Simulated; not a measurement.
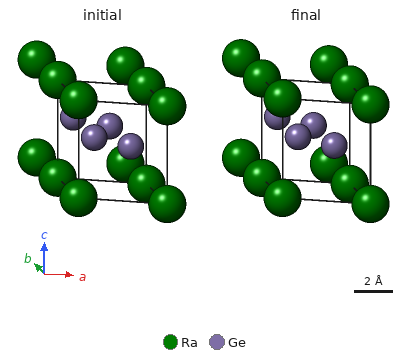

The structure of a crystal of RaGe₂ (built on the AlB2 type) (coarse preliminary run) before (left) and after (right) a relaxation, at one scale.

A spheres-only model of the cell of the calculation, repeated 1 × 2 × 1 with one cell outlined, seen slightly off an axis.

Method: DFT PBE, scalar-relativistic, plane waves, PAW. Settings: plane-wave cutoff 600 eV; k-point mesh 4 × 4 × 4; occupations gaussian; smearing width 0.05 eV; no spin polarisation; cell relaxed at fixed volume; force threshold 0.04 eV/Å; at most 40 steps.

Describe what moved and what it gained.

Answer. The atoms keep their places relative to the cell (all moves are under 0.005 Å). The drawn cell changes at constant volume: a = b 4.919 → 4.876 Å (−0.9 %), c 5.327 → 5.422 Å (+1.8 %). Some distances before and after: Ge–Ra 3.894 → 3.908 Å. The space group stays P6/mmm (No. 191). The energy falls by 11.5 meV per cell of the calculation in 1 accepted move (2 points after the start). All forces vanish by symmetry, so only the cell relaxes. Pressure: −4.68 GPa at the start and −4.61 GPa at the end. The SCF was repeated once at an unchanged geometry on a basis and grid sized afresh for the cell, which shifted the energy by less than 0.05 meV per cell of the calculation at most.

The PBE fixed-volume relaxation behind this (3 atoms in its input) took 5.7 s (wall time) on 2 threads of Arm Neoverse V2. Launch command: `dft run input.yaml --threads 2 --pin off --max-ram 3072MiB --backend cpu --events-out ev --progress --plain --runs-dir out`. The host was shared, so the time is rough. The program was a development build.
